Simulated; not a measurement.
**3-layer Al2SSe (AB) in a perpendicular field**

Aim: how the 3-layer Al2SSe (AB) screens a field along its normal, and what the field does to its bands. A positive field points along +c.

Method: plane-wave DFT, PBE-D3(BJ), built-in PAW, in the first sound run; inputs show where later runs differ.

### 1. The starting structure

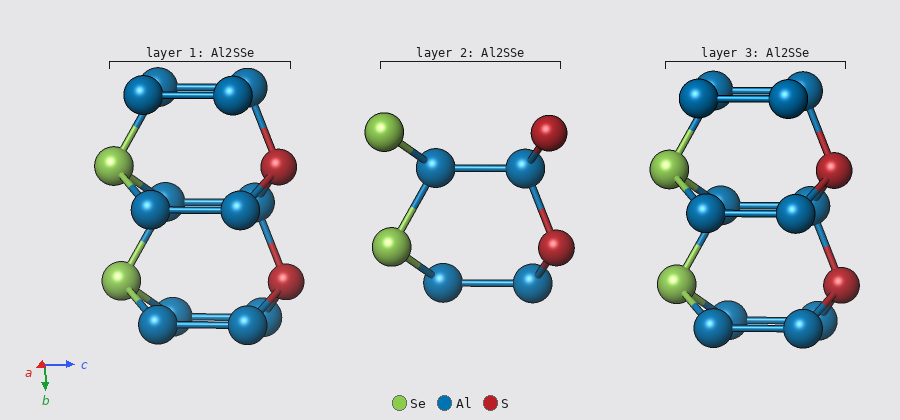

Start, viewed from the side, with the c axis across the page; selenium green, aluminium blue, sulfur red. 1×2×1 cells are drawn. Some periodic images of atoms are drawn too.

The cell holds 12 atoms: 3 Se, 6 Al and 3 S. Its edges and angles: a = 3.689 Å, b = 3.689 Å, c = 69.953 Å, α = 90.0°, β = 90.0°, γ = 120.0°. Regions: layer 1: Al2SSe, 4 atoms (1 Se, 2 Al and 1 S); layer 2: Al2SSe, 4 atoms (1 Se, 2 Al and 1 S); layer 3: Al2SSe, 4 atoms (1 Se, 2 Al and 1 S). Vacuum lies along c.

### 2. Relaxation

The starting cell is a guess, so the in-plane lattice and the atoms are relaxed first, with the slab cut off from its images along the normal.

Input file input.yaml:

```yaml
crystal:
  lattice:
    - [3.6894, 0.0, 0.0]
    - [-1.8447, 3.1951141247, 0.0]
    - [0.0, 0.0, 69.9526250627]
  atoms:
    - { symbol: Se, position: [0.3333333333, 0.6666666667, 0.360958577] }
    - { symbol: Al, position: [0.0, 0.0, 0.3779717472] }
    - { symbol: Al, position: [0.0, 0.0, 0.412566589] }
    - { symbol: S, position: [0.3333333333, 0.6666666667, 0.4245855677] }
    - { symbol: Se, position: [0.6666666667, 0.3333333333, 0.4681865047] }
    - { symbol: Al, position: [0.3333333333, 0.6666666667, 0.4851996748] }
    - { symbol: Al, position: [0.3333333333, 0.6666666667, 0.5197945167] }
    - { symbol: S, position: [0.6666666667, 0.3333333333, 0.5318134953] }
    - { symbol: Se, position: [0.3333333333, 0.6666666667, 0.5754144323] }
    - { symbol: Al, position: [0.0, 0.0, 0.5924276024] }
    - { symbol: Al, position: [0.0, 0.0, 0.6270224443] }
    - { symbol: S, position: [0.3333333333, 0.6666666667, 0.639041423] }
  periodic: [true, true, false]
kpoints:
  mp_grid: { grid: [12, 12, 1] }
hamiltonian:
  xc: pbe
  dispersion: d3bj
scf:
  occupations: { method: fermi_dirac, width: 0.05 }
  convergence: { dr2_threshold: 1.0e-09 }
relax:
  f_tol: 0.004
  max_steps: 90
  cell: {}
output:
  write_potential: true
  write_density: true
  volumetric_format: npy
```

Started as:

```bash
dft run input.yaml --threads 4 --pin off --max-ram 12288MiB --backend cpu --events-out ev --progress --plain --runs-dir out
```

Numbers of over 12 decimals in the logs are rounded to 6 here.

The program printed:

```text
Warning: relax.cell: scf.convergence.dr2_threshold = 1e-9 eV is looser than the 1.38335367603e-10 eV advised for a relaxation that steers and ends on the stress (1e-10 eV for each atom of the cell: 12, times the square of relax.cell.stress_2d_tol = 0.05 N/m over 29.5 Å (the atoms' height at the walk's start and 5 Å past either face), 1.698e-2 GPa, over a crystal's default 0.05). What an SCF threshold leaves in a stress goes as its square root, and in the free energy as the threshold itself, and one threshold admits the most on a small cell: [figures from the program's tests cut] Set scf.convergence.dr2_threshold to 1.38335367603e-10 eV or tighter. [rest of the remark cut]
Engine: dft, aarch64-unknown-linux-gnu
Pseudopotentials: kind: paw
Pseudopotential: Se, paw, valence charge 16, recommended cutoff 420 eV (normal), Se.paw
Pseudopotential: Al, paw, valence charge 3, recommended cutoff 420 eV (normal), Al.paw
Pseudopotential: S, paw, valence charge 6, recommended cutoff 420 eV (normal), S.paw
Functional definition: PBE
  parameter kappa = 0.804
  parameter beta = 0.066725
  exchange = pbe_x(kappa = kappa, mu = beta*pi^2/3)
  correlation = pbe_c(beta = beta)
Crystal: 12 atoms, lattice volume = 824.605 Å³
Basis set: ecut = 420 eV, 16121 PW (Γ), exchange–correlation on 50×50×960 points (8 copies of the dense FFT grid, shifted against one another)
Bands: 54, of which v1, the nominal top of the filled ones, is band 42 counted from 1 (41 counted from 0)
Symmetry: 6 space group operations
Space group: P3m1 (ITA 156), of the structure as read, at distance tolerance 9.4e-5 Å
k-points: 19 of 144 (time reversal used)
Non-local potential: Se, projectors of the file, l = 0: 2, l = 1: 2, l = 2: 3, l = 3: 1
Non-local potential: Al, projectors of the file, l = 0: 2, l = 1: 2, l = 2: 1
Non-local potential: S, projectors of the file, l = 0: 2, l = 1: 2, l = 2: 2
PAW form: soft (Blöchl's): semilocal exchange-correlation on the pseudo side does not see the compensation charge
PAW one-centre angular grid: Se, 590 points (default); XC on 64 Gauss nodes
PAW one-centre angular grid: Al, 110 points (default); XC on 64 Gauss nodes
PAW one-centre angular grid: S, 110 points (default); XC on 64 Gauss nodes
Initial density: superposition of atomic densities (neutral atoms: chi_scale 0, normalization atom), corrected by the library's trained network
Initial wavefunctions: pseudopotential atomic-orbital guess
Functional: x = pbe(κ = 0.804, μ = 0.219515), c = pbe(β = 0.066725)
SCF iter   1: F=—  HF=-22350.263743 eV  |F-HF|=—  |Δ(HF+E_count)|=         —  Δρ=1.49e-3  dr2=8.12e-2  ethr=1.77e-3  ⟨swp⟩=12.4  Hψ=6224  notcnv=0  defer=20
preconditioner: auto → Resta (q_TF=auto, 1.865 Å⁻¹)  ε∞=2.1  [insulator: Δε(μ)=0.875 eV  Ē_g=9.264 eV  σ=0.050 eV  W_gap=1.00  n_scr=40 (ndim 8)  ℏωp=9.5 eV  f_vac=0.667  D(μ)=0.00/eV (n_scr^D=0)  ε∞_Penn≈2.1  vacuum switching on, ρ_ref=6.2e-3 e/Å³]
SCF iter   2: F=—  HF=-22350.241904 eV  |F-HF|=—  |Δ(HF+E_count)|=   2.18e-2  Δρ=6.56e-4  dr2=6.61e-3  ethr=9.67e-5  ⟨swp⟩=3.8  Hψ=2194  notcnv=0  defer=100
SCF iter   3: F=—  HF=-22350.241847 eV  |F-HF|=—  |Δ(HF+E_count)|=   5.70e-5  Δρ=3.23e-4  dr2=1.30e-3  ethr=7.86e-6  ⟨swp⟩=2.6  Hψ=1461  notcnv=0  defer=100
SCF iter   4: F=—  HF=-22350.242728 eV  |F-HF|=—  |Δ(HF+E_count)|=   8.81e-4  Δρ=1.84e-4  dr2=2.33e-3  ethr=1.55e-6  ⟨swp⟩=3.3  Hψ=1991  notcnv=0  defer=100
SCF iter   5: F=—  HF=-22350.242583 eV  |F-HF|=—  |Δ(HF+E_count)|=   1.45e-4  Δρ=6.87e-5  dr2=4.64e-5  ethr=1.55e-6  ⟨swp⟩=2.1  Hψ=1385  notcnv=0  defer=97
SCF iter   6: F=—  HF=-22350.242569 eV  |F-HF|=—  |Δ(HF+E_count)|=   1.35e-5  Δρ=2.89e-5  dr2=2.98e-5  ethr=5.52e-8  ⟨swp⟩=2.9  Hψ=1919  notcnv=0  defer=97
SCF iter   7: F=—  HF=-22350.242569 eV  |F-HF|=—  |Δ(HF+E_count)|=   6.52e-7  Δρ=1.07e-5  dr2=1.70e-6  ethr=3.54e-8  ⟨swp⟩=2.5  Hψ=1260  notcnv=0  defer=97
SCF iter   8: F=—  HF=-22350.242620 eV  |F-HF|=—  |Δ(HF+E_count)|=   5.17e-5  Δρ=5.12e-6  dr2=2.11e-7  ethr=2.03e-9  ⟨swp⟩=2.9  Hψ=1811  notcnv=0  defer=97
SCF iter   9: F=—  HF=-22350.242621 eV  |F-HF|=—  |Δ(HF+E_count)|=   4.62e-7  Δρ=1.51e-6  dr2=3.81e-8  ethr=2.51e-10  ⟨swp⟩=2.9  Hψ=1937  notcnv=0  defer=97
SCF iter  10: F=—  HF=-22350.242621 eV  |F-HF|=—  |Δ(HF+E_count)|=   2.58e-8  Δρ=6.59e-7  dr2=7.30e-9  ethr=4.53e-11  ⟨swp⟩=2.8  Hψ=2007  notcnv=0  defer=97
SCF iter  11: F=—  HF=-22350.242621 eV  |F-HF|=—  |Δ(HF+E_count)|=   8.61e-9  Δρ=2.38e-7  dr2=1.01e-9  ethr=8.69e-12  ⟨swp⟩=3.1  Hψ=1643  notcnv=0  defer=97
SCF iter  12: F=-22350.242621 eV  HF=-22350.242621 eV  |F-HF|=3.64e-10  |Δ(HF+E_count)|=   2.69e-9  Δρ=1.18e-7  dr2=8.81e-10  ethr=1.19e-12  ⟨swp⟩=10.4  Hψ=6352  notcnv=0
SCF 1 converged in 12 iterations: F = -22350.242621 eV  dr2 = 8.81e-10
  greatest PAW one-centre occupation: 1.000 electrons in one spin orbital (limit 2), on the Se atom at site 4 (counted from 0), in its partial waves of l = 2
relax step   1: F+E_penalty+E_count = -22350.24262074 eV  Δ(F+E_penalty+E_count) = +0.000e0 eV  max|allowed force component| = 1.211e0 eV/Å  Δτ_max = 0.0000 Å  P = +2.311 N/m  Ω = 824.605 Å³  fix = [c, alpha, beta]  reactions: c +0.000 N/m  (12 SCF iters, accepted)
Crystal: 12 atoms, lattice volume = 810.290 Å³
Basis set: ecut = 420 eV, 15653 PW (Γ), exchange–correlation on 50×50×960 points (8 copies of the dense FFT grid, shifted against one another)
Initial density: handed on by an earlier stage of this run
Initial wavefunctions: those handed on with the density
iter 1 solved again at ethr=4.35e-4 eV; its pass at ethr=3.10e-3 eV (dr2=3.65e-1 eV) is discarded
SCF iter   1: F=—  HF=-22350.774772 eV  |F-HF|=—  |Δ(HF+E_count)|=         —  Δρ=4.30e-3  dr2=3.48e-1  ethr=4.35e-4  ⟨swp⟩=4.0  Hψ=6484  notcnv=0  defer=1
preconditioner: auto → Resta (q_TF=auto, 1.870 Å⁻¹)  ε∞=2.1  [insulator: Δε(μ)=0.684 eV  Ē_g=9.222 eV  σ=0.050 eV  W_gap=1.00  n_scr=40 (ndim 8)  ℏωp=9.6 eV  f_vac=0.662  D(μ)=0.00/eV (n_scr^D=0)  ε∞_Penn≈2.1  vacuum switching on, ρ_ref=6.2e-3 e/Å³]
SCF iter   2: F=—  HF=-22350.724147 eV  |F-HF|=—  |Δ(HF+E_count)|=   5.06e-2  Δρ=2.19e-3  dr2=8.37e-2  ethr=4.14e-4  ⟨swp⟩=4.8  Hψ=2912  notcnv=0  defer=77
SCF iter   3: F=—  HF=-22350.715817 eV  |F-HF|=—  |Δ(HF+E_count)|=   8.33e-3  Δρ=1.21e-3  dr2=2.36e-2  ethr=9.97e-5  ⟨swp⟩=4.2  Hψ=2108  notcnv=0  defer=79
SCF iter   4: F=—  HF=-22350.715569 eV  |F-HF|=—  |Δ(HF+E_count)|=   2.47e-4  Δρ=7.16e-4  dr2=9.27e-3  ethr=2.81e-5  ⟨swp⟩=3.7  Hψ=1835  notcnv=0  defer=72
SCF iter   5: F=—  HF=-22350.714607 eV  |F-HF|=—  |Δ(HF+E_count)|=   9.62e-4  Δρ=2.27e-4  dr2=5.25e-4  ethr=1.10e-5  ⟨swp⟩=2.4  Hψ=1388  notcnv=0  defer=67
[...]
relax step   4: F+E_penalty+E_count = -22350.81705988 eV  Δ(F+E_penalty+E_count) = -3.502e-2 eV  max|allowed force component| = 1.190e-1 eV/Å  Δτ_max = 0.1982 Å  P = -0.214 N/m  Ω = 805.373 Å³  energy of the carried Pulay correction = +9.183e-4 eV  fix = [c, alpha, beta]  reactions: c -0.000 N/m  (12 SCF iters, accepted)
[...]
relax step   5: F+E_penalty+E_count = -22350.82584351 eV  Δ(F+E_penalty+E_count) = -8.784e-3 eV  max|allowed force component| = 4.155e-2 eV/Å  Δτ_max = 0.1488 Å  P = -0.054 N/m  Ω = 802.354 Å³  energy of the carried Pulay correction = +1.064e-3 eV  fix = [c, alpha, beta]  reactions: c -0.000 N/m  (12 SCF iters, accepted)
[...]
relax step   6: F+E_penalty+E_count = -22350.82680639 eV  Δ(F+E_penalty+E_count) = -9.629e-4 eV  max|allowed force component| = 2.466e-2 eV/Å  Δτ_max = 0.0628 Å  P = +0.010 N/m  Ω = 801.769 Å³  energy of the carried Pulay correction = +1.093e-3 eV  fix = [c, alpha, beta]  reactions: c +0.000 N/m  (11 SCF iters, accepted)
[...]
relax step   7: F+E_penalty+E_count = -22350.82704623 eV  Δ(F+E_penalty+E_count) = -2.398e-4 eV  max|allowed force component| = 4.008e-3 eV/Å  Δτ_max = 0.0170 Å  P = -0.011 N/m  Ω = 802.049 Å³  energy of the carried Pulay correction = +1.079e-3 eV  fix = [c, alpha, beta]  reactions: c -0.000 N/m  (9 SCF iters, accepted)
[...]
relax step   8: F+E_penalty+E_count = -22350.82704925 eV  Δ(F+E_penalty+E_count) = -3.023e-6 eV  max|allowed force component| = 1.034e-3 eV/Å  Δτ_max = 0.0015 Å  P = -0.007 N/m  Ω = 802.044 Å³  energy of the carried Pulay correction = +1.079e-3 eV  fix = [c, alpha, beta]  reactions: c -0.000 N/m  (7 SCF iters, accepted)
Initial wavefunctions: pseudopotential atomic-orbital guess (no wavefunctions were taken with the density)
iter 1 solved again at ethr=2.49e-7 eV; its pass at ethr=3.10e-3 eV (dr2=2.09e-4 eV) is discarded
SCF iter   1: F=—  HF=-22350.826151 eV  |F-HF|=—  |Δ(HF+E_count)|=         —  Δρ=8.11e-6  dr2=9.22e-8  ethr=2.49e-7  ⟨swp⟩=5.9  Hψ=10333  notcnv=0
eigensolver tolerance schedule: the retry pair's looser diagonalisation over-reported the residual by 2271.29 of it (diagonalisation noise at 0.22 of the residual, at the tolerance the schedule requests for it); recorded, not acted on — ethr = c·dr2/N_el stays at c = 1.0e-1
SCF iter   2: F=—  HF=-22350.826153 eV  |F-HF|=—  |Δ(HF+E_count)|=   1.88e-6  Δρ=4.19e-6  dr2=3.97e-8  ethr=1.10e-10  ⟨swp⟩=4.7  Hψ=3122  notcnv=0
SCF iter   3: F=—  HF=-22350.826153 eV  |F-HF|=—  |Δ(HF+E_count)|=   2.08e-7  Δρ=1.78e-6  dr2=1.12e-8  ethr=4.73e-11  ⟨swp⟩=2.2  Hψ=1534  notcnv=0
SCF iter   4: F=—  HF=-22350.826153 eV  |F-HF|=—  |Δ(HF+E_count)|=   3.91e-8  Δρ=5.01e-7  dr2=1.74e-9  ethr=1.34e-11  ⟨swp⟩=2.9  Hψ=1767  notcnv=0
SCF iter   5: F=-22350.826153 eV  HF=-22350.826153 eV  |F-HF|=4.07e-10  |Δ(HF+E_count)|=   2.79e-9  Δρ=1.49e-7  dr2=6.45e-10  ethr=1.19e-12  ⟨swp⟩=16.6  Hψ=7552  notcnv=0
SCF 9 converged in 5 iterations: F = -22350.826153 eV  dr2 = 6.45e-10
relax step   9: F+E_penalty+E_count = -22350.82615304 eV  Δ(F+E_penalty+E_count) = +8.962e-4 eV  max|allowed force component| = 1.009e-3 eV/Å  Δτ_max = 0.0000 Å  P = -0.023 N/m  Ω = 802.044 Å³  fix = [c, alpha, beta]  reactions: c -0.000 N/m  stress off target by 2.31e-2 N/m on what of the cell is left free  SCF on the basis re-selected at this cell (its energy is not comparable with the rows above)  (5 SCF iters)
basis re-selected at this cell: Δ(F+E_penalty+E_count) = +8.962e-4 eV, ΔP = -0.016 N/m vs the last step (what re-selecting the basis moved, of the pressure what is left beyond the Pulay correction that the steps carried, after the strain that the cell walked since its last selection, with what the two solves' SCF thresholds leave and, on support functions, any second-order correction that the steps lacked; it is no m [...]
SCF converged after 5 iterations
Free energy (F): -22350.826153 eV
Harris-Foulkes:  -22350.826153 eV  (|F-HF|=4.07e-10)
Internal energy: -22350.826153 eV  (E = F + TS)
E sigma→0 (E₀):  -22350.826153 eV
Entropy (-TS):   -0.000000 eV (-0.000 meV/atom)
Fermi energy:    -4.863812 eV
--- Per-component energies (eV) ---
  E_band       = -2165.212455
  E_kinetic    = 814.890671
  E_local      = -542702.726816  (includes V_loc(G=0)·N_el)
  E_nonlocal   = -1640.489245
  E_hartree    = 270735.706122
  E_xc         = -842.508368
  E_vxc        = -730.500195  (∫ρ·V_xc dr)
  E_paw        = -10337.995064  (= ΣΔE_a)
  E_vpaw       = 622.192241  (= ΣTr[D̂ρ^β])
  E_aug_tail   = -0.001766  (compensation charges beyond the density's cutoff)
  E_ewald      = 261625.357111
  E_disp       = -3.058797  (pairwise vdW)
  E_smearing   = -0.000000  (= −TS)
  E_closure    = 0.000000  (closes the sum)
  Σ components = -22350.826153   (vs F -22350.826153, Δ=0.00e0)
--- Forces (eV/Å), atoms counted from 1 ---
  atom   1  Se     0.00000000     0.00000000     0.00072479
  atom   2  Al     0.00000000    -0.00000000    -0.00100959
  atom   3  Al    -0.00000000    -0.00000000     0.00066807
  atom   4  S      0.00000000     0.00000000    -0.00047240
  atom   5  Se     0.00000000     0.00000000     0.00037052
  atom   6  Al     0.00000000    -0.00000000     0.00022388
  atom   7  Al     0.00000000    -0.00000000     0.00035182
  atom   8  S      0.00000000     0.00000000    -0.00092329
  atom   9  Se     0.00000000     0.00000000     0.00052967
  atom  10  Al     0.00000000    -0.00000000    -0.00085440
  atom  11  Al     0.00000000    -0.00000000     0.00049826
  atom  12  S      0.00000000     0.00000000    -0.00011321
  max |Σ_I F_I| component: 5.87e-6 eV/Å
--- 2D stress c σ (N/m, compression-positive) ---
       -0.023078      -0.000000       0.000000
        0.000000      -0.023078      -0.000000
        0.000000      -0.000000      -0.000000
  P = ½ c Tr σ = -0.0231 N/m
--- Band table (eV; the first three rows and the last of 19) ---
  k-point 0: bands = [... 38 lower, -6.2256, -6.2256, -6.1825, -5.6822, -2.9602, -2.7510, -2.5311, -1.9596, ... 8 higher]
  k-point 1: bands = [... 38 lower, -6.3906, -6.3371, -6.0787, -5.6613, -2.5714, -2.3934, -2.1868, -1.5747, ... 8 higher]
  k-point 2: bands = [... 38 lower, -6.6127, -6.3180, -6.0069, -5.6904, -2.2202, -2.0946, -2.0359, -1.8198, ... 8 higher]
  k-point 18: bands = [... 38 lower, -7.5550, -6.9076, -6.7869, -6.7769, -3.9954, -3.9644, -3.8718, -1.8832, ... 8 higher]
  the weakly bound empty levels are not read free of the cell's end (no_gap_told)
--- Relaxed structure (8 steps of the walk, 8 accepted, 1 SCFs on fresh bases) ---
  F+E_penalty+E_count = -22350.82615304 eV   max|allowed force component| = 1.009e-3 eV/Å   (the final SCF, on the basis selected at the relaxed cell)
  cell:  # Å, volume = 802.0444 Å³
    - [3.638580, -3.761464128809227e-18, 0]
    - [-1.819290, 3.151102, 0]
    - [0, 0, 69.9526250627]
  atoms:
    - { symbol: Se, position: [0.333333, 0.666667, 0.351704] }
    - { symbol: Al, position: [-1.2335811382928863e-17, -3.0839528462168923e-17, 0.369124] }
    - { symbol: Al, position: [-1.2335811382928862e-17, -3.0839528462168923e-17, 0.405847] }
    - { symbol: S, position: [0.333333, 0.666667, 0.420531] }
    - { symbol: Se, position: [0.666667, 0.333333, 0.466166] }
    - { symbol: Al, position: [0.333333, 0.666667, 0.483548] }
    - { symbol: Al, position: [0.333333, 0.666667, 0.520253] }
    - { symbol: S, position: [0.666667, 0.333333, 0.534923] }
    - { symbol: Se, position: [0.333333, 0.666667, 0.580638] }
    - { symbol: Al, position: [-1.2335811382928865e-17, -3.0839528462168923e-17, 0.598016] }
    - { symbol: Al, position: [-1.2335811382928865e-17, -3.0839528462168923e-17, 0.634750] }
    - { symbol: S, position: [0.333333, 0.666667, 0.649483] }
```

The job ended after 3.6 min (4 threads of Arm Neoverse V2, shared host; peak memory 1.7 GiB).

Relaxation path:

```
step  energy less that of the first step (eV)  largest force component (eV/Å)  volume (Å³)
   1                                   0.0000                          1.2115       824.61
   2                                  -0.4720                          0.2532       810.29
   3                                  -0.5394                          0.1219       809.59
   4                                  -0.5744                          0.1190       805.37
   5                                  -0.5832                          0.0415       802.35
   6                                  -0.5842                          0.0247       801.77
   7                                  -0.5844                          0.0040       802.05
   8                                  -0.5844                          0.0010       802.04
  9*                                  -0.5835                          0.0010       802.04
```

Relaxation steps marked * repeat the geometry before them on a plane-wave basis chosen anew for their cell, so energy and pressure can jump there.

The run keeps the 6 symmetry operations that it works with, so distortions that break them were not tested.

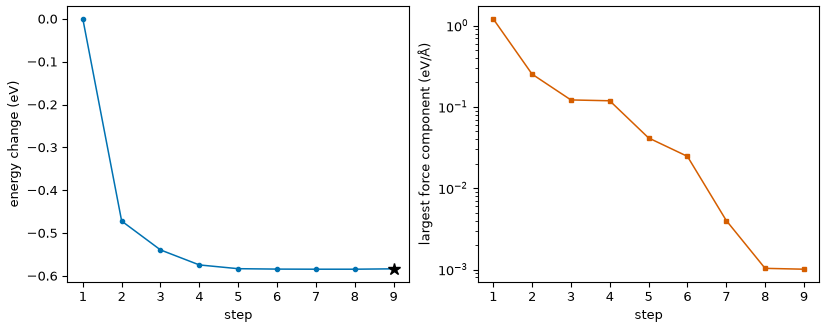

Energy and largest force along the relaxation. Stars mark steps on a basis chosen anew.

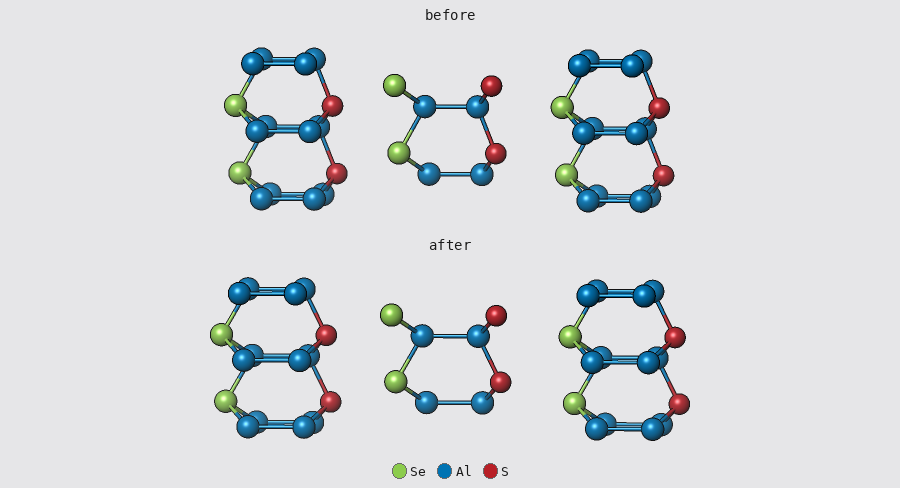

The structure before and after the relaxation, drawn at the same scale.

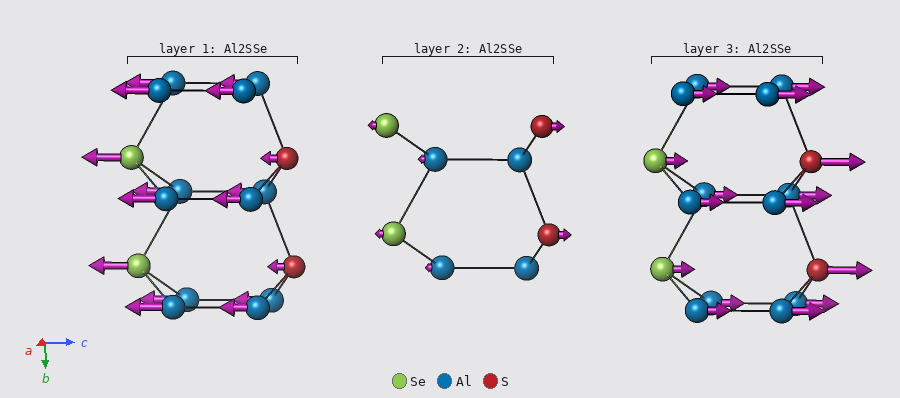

Displacements in the relaxation, exaggerated, measured against the changing cell; the longest in the cell stands for 0.73 Å. 1×2×1 cells are drawn. Some periodic images of atoms are drawn too.

```
cell as run  before  after  change
      a (Å)   3.689  3.639  -1.4 %
      b (Å)   3.689  3.639  -1.4 %
```

The atoms that moved most (Å, along periodic axes as changes of fractional coordinates times the final cell, across vacuum about the mean position):

| atom | dx | dy | dz | length |
| --- | --- | --- | --- | --- |
| S12 | 0.000 | 0.000 | 0.730 | 0.730 |
| Se1 | 0.000 | 0.000 | -0.647 | 0.647 |
| Al2 | 0.000 | 0.000 | -0.619 | 0.619 |
| Al11 | 0.000 | 0.000 | 0.541 | 0.541 |
| Al3 | 0.000 | 0.000 | -0.470 | 0.470 |
| Al10 | 0.000 | 0.000 | 0.391 | 0.391 |
| Se9 | 0.000 | 0.000 | 0.365 | 0.365 |
| S4 | 0.000 | 0.000 | -0.284 | 0.284 |

The lattice constant a goes from 3.689 to 3.639 Å.

(Part 1 of 4 ends here.)

[Logs are printed without paths, hosts, clocks, repeated set-up lines and the standing remarks that a program may print on its own settings, such as how far it seeks lower states.]

[Hosts, paths, dates, database ids (printed as entryN), source tags and the programs' standing remarks are cut or masked in the printed files.]

[Maps of the electrostatic potential energy from the program leave out the sawtooth potential of an applied field or a dipole correction, so their vacuum need not be flat; planar profiles and work functions include it.]
